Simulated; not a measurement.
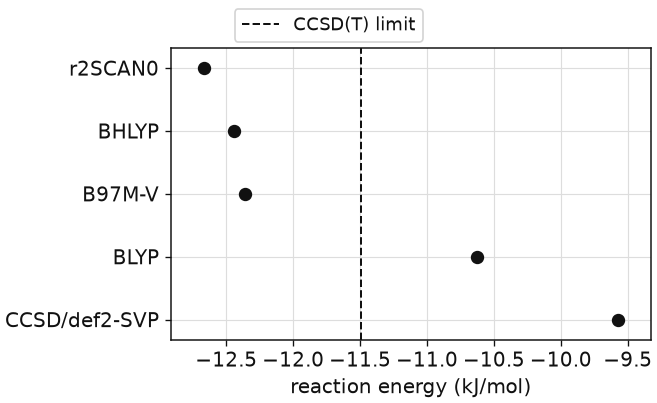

Electronic reaction energy of CH₅PSSi (P[SiH]1CS1) + CH₇AlOSi (C[SiH2][AlH][OH]) → C₂H₆SSi (C[SiH]1CS1) + AlSiPH₆O ([OH][AlH][SiH2]P) (SMILES in brackets) at several levels (functionals in def2-TZVPP unless a basis is named), isolated molecules at PBE0-D4 triple-zeta geometries, minima by their frequencies, no zero-point or thermal terms. The line is frozen-core CCSD(T) at the basis limit (MP2 extrapolated from triple and quadruple zeta, plus CCSD(T) less MP2 in a smaller set). No dispersion term is added to r2SCAN0, BHLYP and BLYP. The distance of CCSD/def2-SVP to the limit includes basis error.

What range do the values span, the line included?

Answer. From −12.7 kJ/mol (r2SCAN0) to −9.6 kJ/mol (CCSD/def2-SVP).

What do zero-point energy and temperature add?

Answer. Zero-point change −0.1 kJ/mol; at 298.15 K and 1 bar the CCSD(T) limit plus thermal terms gives an enthalpy of reaction of −11.5 and a free energy of −12.3 kJ/mol (harmonic PBE0-D4 modes, ideal gas).

Known limits of this run: one conformer of each flexible molecule.
